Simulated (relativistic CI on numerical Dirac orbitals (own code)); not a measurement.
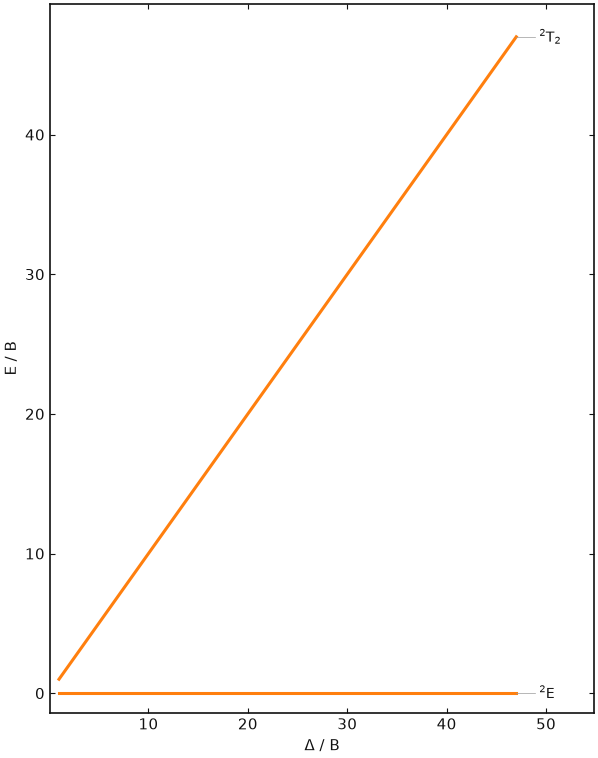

Energies of the terms of d⁹ in an octahedral field as Δ is swept, with B = 440 cm⁻¹, C = 1,650 cm⁻¹. Parametric ligand-field model of a d shell (Racah B and C, crystal field, no spin-orbit coupling), computed by exact diagonalisation. Parity subscripts are left off.

Question: Describe the ground state along the sweep.

Answer: The ground term is ²E over the whole range. At Δ/B = 35.0 the lowest spin-allowed transitions from ²E go to ²T₂ at 15,400 cm⁻¹ (649 nm).
